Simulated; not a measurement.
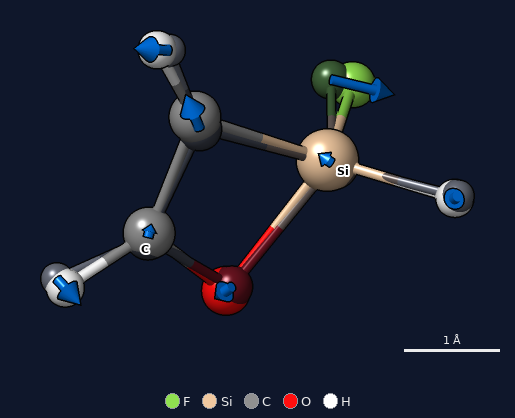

This is a relaxation of C$_{2}$H$_{3}$FOSi (coarse preliminary run). The starting structure is drawn faded, the final one solid; blue arrows show the displacements, magnified 3 times. The two geometries are superimposed by the best rigid fit.

A ball-and-stick model, seen at a tilt.

The start comes from a force field.

All numbers below come from RKS PBE-D4/def2-SVP.

Input
```yaml
crystal:
  periodic: [false, false, false]
  atoms:
    - {symbol: F, position_ang: [-1.552200, 1.082600, 1.183400]}
    - {symbol: Si, position_ang: [-0.453500, 0.964300, 0.080900]}
    - {symbol: C, position_ang: [0.676500, -0.352100, 0.451500]}
    - {symbol: C, position_ang: [0.202100, -1.071900, -0.526800]}
    - {symbol: O, position_ang: [-0.790400, -0.281300, -0.990700]}
    - {symbol: H, position_ang: [0.042500, 2.221900, -0.571200]}
    - {symbol: H, position_ang: [1.541600, -0.536800, 1.166300]}
    - {symbol: H, position_ang: [0.425500, -2.084000, -0.849400]}
basis:
  gaussian: {orbitals: def2-SVP}
hamiltonian: {xc: pbe, dispersion: d4}
relax: {f_tol: 0.03, max_steps: 200}
```

Run as
```bash
dft run in.yaml --threads 2 --pin off --events-out ev --progress --plain --max-ram 4352MiB
```

> Which element moves most?

Fluorine: up to 0.25 Å, against 0.17 Å for hydrogen.

> What happened in the run?

The largest move after the best rigid fit is that of F1, 0.25 Å. Largest moves by element: F 0.25 Å, H 0.17 Å, C 0.16 Å, O 0.10 Å, Si 0.06 Å. Among the contacts that change: Si2–O5 1.677 → 1.756 Å, F1–Si2 1.561 → 1.629 Å, Si2–C3 1.774 → 1.836 Å, C3–C4 1.304 → 1.365 Å. Bond angles that change, for instance: F1–Si2–H6 118.4° → 106.2°, F1–Si2–C3 110.9° → 121.3°, O5–C4–H8 126.5° → 116.1°. The energy falls by 23.2 kcal/mol in 7 geometry steps. The largest force component goes from 5.9 to 0.026 eV/Å.

Time and hardware: a run of the calculation behind this (8 atoms in its input) needed 15 s of wall time on 2 threads of Arm Neoverse V1. The host was shared, so the time is rough. The program was a development build.
